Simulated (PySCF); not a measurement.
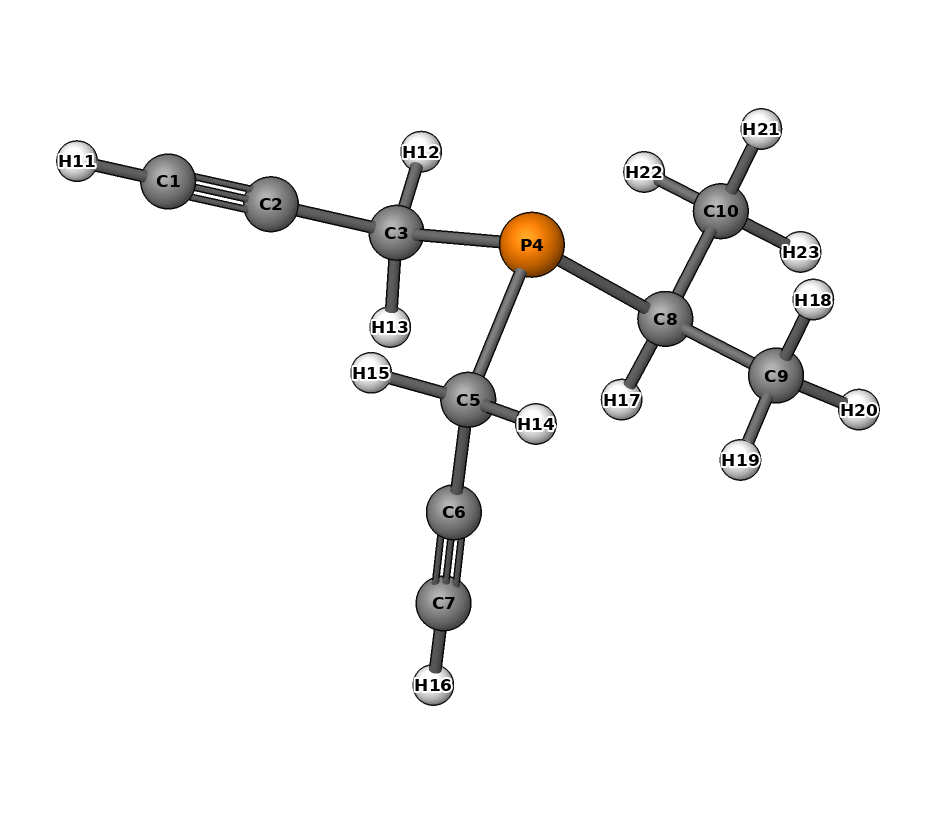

The questions are on isotropic NMR shieldings of the C atoms. The computed structure is the end point of a GFN2-xTB optimisation. No frequency run is at hand to confirm it as a minimum. Properties computed with GIAO PBE0/pcSseg-1 NMR shielding, non-relativistic, gas phase (PySCF 2.14.0).

List the isotropic NMR shieldings of the C atoms.

```
atom  σ (ppm)
  C1    110.6
  C2    101.5
  C3    170.5
  C5    171.7
  C6    104.0
  C7    109.3
  C8    154.8
  C9    166.1
 C10    166.7
```

The geometry is semi-empirical. Around P such bond lengths and angles can be off by a tenth of an ångström or more and by several degrees, and values that hang on the shape move with them.

Cost: the PBE0/pcSseg-1 NMR shielding run behind this (23 atoms in its input) took 3.5 min on one thread (processor not recorded).
